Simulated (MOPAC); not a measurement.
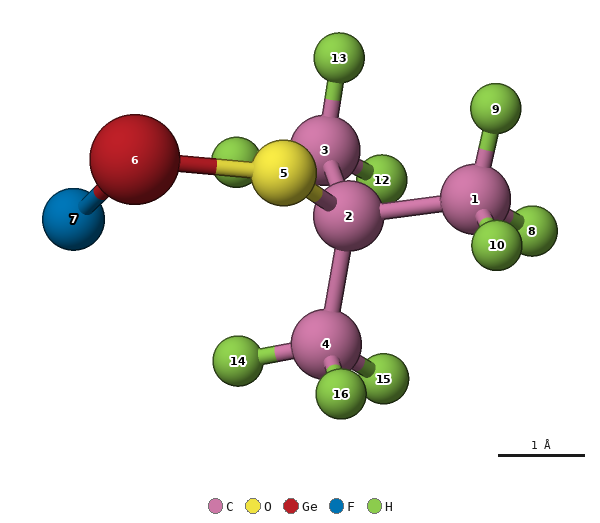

*The structure (ball-and-stick view, seen at a tilt; atoms are numbered from 1 in the order of the input). Sticks mark near contacts.*

Single-point calculation of C$_{4}$H$_{9}$FGeO (charge +1)

System: C$_{4}$H$_{9}$FGeO, charge +1, multiplicity 2.
Method: PM3, unrestricted (MOPAC 23.2.5).

The geometry was optimised with PM3.

### Input (c4h9fgeo.mop)
```
DISP UHF 1SCF CHARGE=1 PM3 AUX(PRECISION=6) T=10M THREADS=1
C4H9FGeO

C      0.436726 1     0.435515 1     1.620811 1
C      0.095909 1     0.168628 1     0.141873 1
C      0.862142 1    -1.080424 1    -0.326184 1
C     -1.416959 1    -0.081049 1     0.018472 1
O      0.486332 1     1.305220 1    -0.572681 1
Ge     0.448367 1     1.807699 1    -2.279042 1
F     -0.283620 1     0.404812 1    -3.040553 1
H      0.159467 1    -0.421806 1     2.247736 1
H      1.510251 1     0.616568 1     1.760458 1
H     -0.096426 1     1.314843 1     2.004520 1
H      0.622171 1    -1.345945 1    -1.364322 1
H      0.609547 1    -1.946594 1     0.299193 1
H      1.948349 1    -0.934690 1    -0.261921 1
H     -1.711050 1    -0.328392 1    -1.010198 1
H     -1.724428 1    -0.919758 1     0.656591 1
H     -1.997361 1     0.797551 1     0.329037 1
```

Hardware: 1 thread of Arm Neoverse V2, 24 GiB of memory available, shared host.

Command:
```bash
mopac c4h9fgeo.mop
```

### What the program printed
```
MOPAC v23.2.5
PM3 CALCULATION RESULTS

 *  PM3        - The PM3 Hamiltonian to be used
 *  UHF        - UNRESTRICTED HARTREE-FOCK CALCULATION
 *
 *
 *
 *                 CHARGE ON SYSTEM = +1
 *
 *
 *
 *  1SCF       - DO 1 SCF AND THEN STOP
 *  THREADS=1  - MULTI-THREADING NOT USED
 *  AUX        - OUTPUT AUXILIARY INFORMATION
 *  DISP       - PRINT DISPERSION AND HYDROGEN BOND ENERGIES
DISP UHF 1SCF CHARGE=1 PM3 AUX(PRECISION=6) T=10M THREADS=1
 C4H9FGeO

   ATOM   CHEMICAL          X               Y               Z
  NUMBER   SYMBOL      (ANGSTROMS)     (ANGSTROMS)     (ANGSTROMS)

     1       C          0.43672600  *   0.43551500  *   1.62081100  *
     2       C          0.09590900  *   0.16862800  *   0.14187300  *
     3       C          0.86214200  *  -1.08042400  *  -0.32618400  *
     4       C         -1.41695900  *  -0.08104900  *   0.01847200  *
     5       O          0.48633200  *   1.30522000  *  -0.57268100  *
     6      Ge          0.44836700  *   1.80769900  *  -2.27904200  *
     7       F         -0.28362000  *   0.40481200  *  -3.04055300  *
     8       H          0.15946700  *  -0.42180600  *   2.24773600  *
     9       H          1.51025100  *   0.61656800  *   1.76045800  *
    10       H         -0.09642600  *   1.31484300  *   2.00452000  *
    11       H          0.62217100  *  -1.34594500  *  -1.36432200  *
    12       H          0.60954700  *  -1.94659400  *   0.29919300  *
    13       H          1.94834900  *  -0.93469000  *  -0.26192100  *
    14       H         -1.71105000  *  -0.32839200  *  -1.01019800  *
    15       H         -1.72442800  *  -0.91975800  *   0.65659100  *
    16       H         -1.99736100  *   0.79755100  *   0.32903700  *

          CARTESIAN COORDINATES

    NO.       ATOM           X           Y           Z

     1         C          0.4367      0.4355      1.6208
     2         C          0.0959      0.1686      0.1419
     3         C          0.8621     -1.0804     -0.3262
     4         C         -1.4170     -0.0810      0.0185
     5         O          0.4863      1.3052     -0.5727
     6        Ge          0.4484      1.8077     -2.2790
     7         F         -0.2836      0.4048     -3.0406
     8         H          0.1595     -0.4218      2.2477
     9         H          1.5103      0.6166      1.7605
    10         H         -0.0964      1.3148      2.0045
    11         H          0.6222     -1.3459     -1.3643
    12         H          0.6095     -1.9466      0.2992
    13         H          1.9483     -0.9347     -0.2619
    14         H         -1.7111     -0.3284     -1.0102
    15         H         -1.7244     -0.9198      0.6566
    16         H         -1.9974      0.7976      0.3290

           Empirical Formula: C4 H9 O Ge F  =    16 atoms

      MOLECULAR POINT GROUP   :   Cs

          UHF CALCULATION, NO. OF ALPHA ELECTRONS =   21
                           NO. OF BETA  ELECTRONS =   20

 -------------------------------------------------------------------------------
 DISP UHF 1SCF CHARGE=1 PM3 AUX(PRECISION=6) T=10M THREADS=1
 C4H9FGeO

     1SCF WAS SPECIFIED, SO BFGS WAS NOT USED
     SCF FIELD WAS ACHIEVED

                              PM3 CALCULATION

          FINAL HEAT OF FORMATION =         84.95699 KCAL/MOL =     355.46005 KJ/MOL

          TOTAL ENERGY            =     -32908.08396 KCAL/MOL = ELECTRONIC ENERGY + CORE-CORE REPULSION
          ENERGY OF ATOMS         =      32993.04095 KCAL/MOL
                              SUM =         84.95699 KCAL/MOL
          DISPERSION ENERGY       =          0.00000 KCAL/MOL
                              SUM =         84.95699 KCAL/MOL = FINAL HEAT OF FORMATION

          TOTAL ENERGY            =      -1427.02958 EV
          ELECTRONIC ENERGY       =      -5454.06970 EV
          CORE-CORE REPULSION     =       4027.04012 EV
          COSMO AREA              =        161.17 SQUARE ANGSTROMS
          COSMO VOLUME            =        166.84 CUBIC ANGSTROMS

          IONIZATION POTENTIAL    =         16.104127 EV
          ALPHA SOMO LUMO (EV)    =        -16.271 -5.552
          BETA  SOMO LUMO (EV)    =        -16.104 -8.667
          NO. OF ALPHA ELECTRONS  =         21
          NO. OF BETA  ELECTRONS  =         20
          MOLECULAR WEIGHT        =        164.7029         POINT GROUP:  Cs

          MOLECULAR DIMENSIONS (Angstroms)

            Atom       Atom       Distance
            H     8    F     7     5.37081
            H    16    H    13     4.34953
           Ge     6    H    12     3.05365

          SCF CALCULATIONS        =          1

          WALL-CLOCK TIME         =      0.109 SECONDS
          COMPUTATION TIME        =      0.110 SECONDS

   ATOM   CHEMICAL          X               Y               Z
  NUMBER   SYMBOL      (ANGSTROMS)     (ANGSTROMS)     (ANGSTROMS)

     1       C          0.43672600  *   0.43551500  *   1.62081100  *
     2       C          0.09590900  *   0.16862800  *   0.14187300  *
     3       C          0.86214200  *  -1.08042400  *  -0.32618400  *
     4       C         -1.41695900  *  -0.08104900  *   0.01847200  *
     5       O          0.48633200  *   1.30522000  *  -0.57268100  *
     6      Ge          0.44836700  *   1.80769900  *  -2.27904200  *
     7       F         -0.28362000  *   0.40481200  *  -3.04055300  *
     8       H          0.15946700  *  -0.42180600  *   2.24773600  *
     9       H          1.51025100  *   0.61656800  *   1.76045800  *
    10       H         -0.09642600  *   1.31484300  *   2.00452000  *
    11       H          0.62217100  *  -1.34594500  *  -1.36432200  *
    12       H          0.60954700  *  -1.94659400  *   0.29919300  *
    13       H          1.94834900  *  -0.93469000  *  -0.26192100  *
    14       H         -1.71105000  *  -0.32839200  *  -1.01019800  *
    15       H         -1.72442800  *  -0.91975800  *   0.65659100  *
    16       H         -1.99736100  *   0.79755100  *   0.32903700  *

                             CARTESIAN COORDINATES

   1    C        0.436726000     0.435515000     1.620811000
   2    C        0.095909000     0.168628000     0.141873000
   3    C        0.862142000    -1.080424000    -0.326184000
   4    C       -1.416959000    -0.081049000     0.018472000
   5    O        0.486332000     1.305220000    -0.572681000
   6   Ge        0.448367000     1.807699000    -2.279042000
   7    F       -0.283620000     0.404812000    -3.040553000
   8    H        0.159467000    -0.421806000     2.247736000
   9    H        1.510251000     0.616568000     1.760458000
  10    H       -0.096426000     1.314843000     2.004520000
  11    H        0.622171000    -1.345945000    -1.364322000
  12    H        0.609547000    -1.946594000     0.299193000
  13    H        1.948349000    -0.934690000    -0.261921000
  14    H       -1.711050000    -0.328392000    -1.010198000
  15    H       -1.724428000    -0.919758000     0.656591000
  16    H       -1.997361000     0.797551000     0.329037000

           Empirical Formula: C4 H9 O Ge F  =    16 atoms

      MOLECULAR POINT GROUP   :   Cs

          ALPHA EIGENVALUES
 -44.74080 -38.08033 -31.79440 -31.69558 -26.32838 -24.97007 -22.13845 -21.26916
 -20.86454 -20.54587 -19.38068 -19.31235 -18.68933 -18.26313 -18.14410 -17.30029
 -17.20407 -16.90442 -16.71341 -16.53191 -16.27072  -5.55231  -4.44393  -3.09419
  -1.59751  -1.18098  -0.91455  -0.90472   0.19556   0.23171   0.25092   0.29903
   0.32417   0.33492   0.56904   0.62910   0.66091

           BETA EIGENVALUES
 -44.60832 -37.85295 -31.65560 -31.58209 -26.12365 -24.84860 -21.84053 -20.64356
 -20.53274 -19.96136 -19.37610 -19.06299 -18.10345 -18.09152 -17.61976 -17.13727
 -16.87075 -16.78416 -16.43698 -16.10413  -8.66685  -5.47970  -3.89266  -3.03986
  -1.51623  -0.98807  -0.87626  -0.76264   0.22873   0.24958   0.28007   0.34575
   0.35632   0.36768   0.60314   0.63891   0.70353

              NET ATOMIC CHARGES AND DIPOLE CONTRIBUTIONS

  ATOM NO.   TYPE          CHARGE      No. of ELECS.   s-Pop       p-Pop
    1          C          -0.076208        4.0762     1.14501     2.93120
    2          C           0.074714        3.9253     1.20658     2.71870
    3          C          -0.151650        4.1516     1.15229     2.99936
    4          C          -0.151821        4.1518     1.15231     2.99952
    5          O          -0.156768        6.1568     1.82337     4.33340
    6         Ge           1.129271        2.8707     1.84158     1.02915
    7          F          -0.354371        7.3544     1.70772     5.64665
    8          H           0.092042        0.9080     0.90796
    9          H           0.068499        0.9315     0.93150
   10          H           0.068539        0.9315     0.93146
   11          H           0.071931        0.9281     0.92807
   12          H           0.090480        0.9095     0.90952
   13          H           0.066430        0.9336     0.93357
   14          H           0.072119        0.9279     0.92788
   15          H           0.090446        0.9096     0.90955
   16          H           0.066347        0.9337     0.93365
 DIPOLE           X         Y         Z       TOTAL
 POINT-CHG.     1.496     3.090     0.904     3.550
 HYBRID        -0.533    -1.208    -0.008     1.321
 SUM            0.963     1.881     0.896     2.296

          ATOMIC ORBITAL ELECTRON POPULATIONS

     Atom    s        px        py        pz
    1  C   1.14501   1.03668   1.04852   0.84600
    2  C   1.20658   0.96914   0.84404   0.90553
    3  C   1.15229   1.00840   0.95223   1.03873
    4  C   1.15231   0.89986   1.04845   1.05121
    5  O   1.82337   1.79117   1.38568   1.15654
    6 Ge   1.84158   0.23181   0.46850   0.32884
    7  F   1.70772   1.89763   1.84336   1.90566
    8  H   0.90796
    9  H   0.93150
   10  H   0.93146
   11  H   0.92807
   12  H   0.90952
   13  H   0.93357
   14  H   0.92788
   15  H   0.90955
   16  H   0.93365

                    (SZ)    =    0.500000
                    (S**2)  =    0.782954

          ATOMIC ORBITAL SPIN POPULATIONS

    Atom   Total    s     px     py     pz
         Atomic
    1  C  0.1344  0.018  0.013  0.008  0.096
    2  C -0.0245 -0.009 -0.007 -0.015  0.007
    3  C  0.0286  0.003  0.003  0.018  0.004
    4  C  0.0284  0.003  0.018  0.005  0.002
    5  O  0.7133 -0.010  0.072  0.135  0.515
    6 Ge  0.1364  0.020  0.008  0.090  0.018
    7  F  0.0047 -0.003 -0.002  0.005  0.004
    8  H  0.0031  0.003
    9  H -0.0088 -0.009
   10  H -0.0088 -0.009
   11  H  0.0009  0.001
   12  H -0.0024 -0.002
   13  H -0.0019 -0.002
   14  H  0.0010  0.001
   15  H -0.0024 -0.002
   16  H -0.0019 -0.002

 *                    *
 * JOB ENDED NORMALLY *
 *                    *

 TOTAL JOB TIME:             0.12 SECONDS

 == MOPAC DONE ==
```

### Summary

| quantity | value |
| --- | --- |
| outcome | converged |
| total energy | −52.442370 hartree |
| dispersion energy | 0.000000 hartree |
| heat of formation | 84.96 kcal/mol |
| basis functions | 37 |
| ⟨S²⟩ | 0.783 |
| peak memory | 0.071 GiB |

### Notes

MOPAC's energies along a path are heats of formation.
